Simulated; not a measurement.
# NaClO₄ seen along its three axes

NaClO₄ (space group R3, No. 146), with a = 4.944 Å and c = 12.825 Å. Cell and atoms were relaxed with PBEsol.

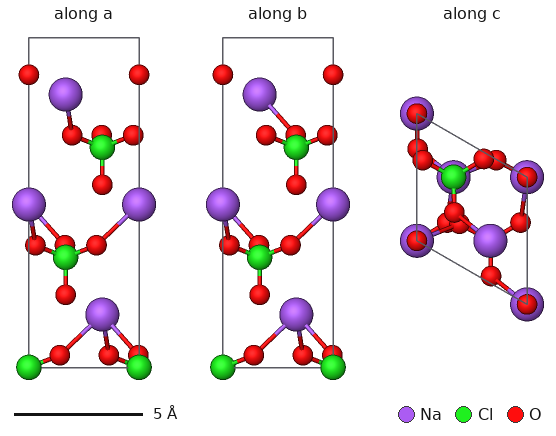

Down c the outline of the cell is a rhombus with angles of 60° and 120°, 4.94 Å on a side. The other two views show the cell's height c = 12.82 Å.

Atoms that lie behind one another merge in such a view: the 27 balls drawn show at 21 places down a, 21 places down b and 15 places down c.

This arrangement was built for the calculation; it isn't taken from a measured crystal.

Run time: 3.8 s on 8 threads of AMD EPYC 9R45 (Zen 5), shared host (cell relaxation, PBEsol, NaClO4, 6 atoms, k-mesh 6×6×6, cutoff 1197.3 eV).
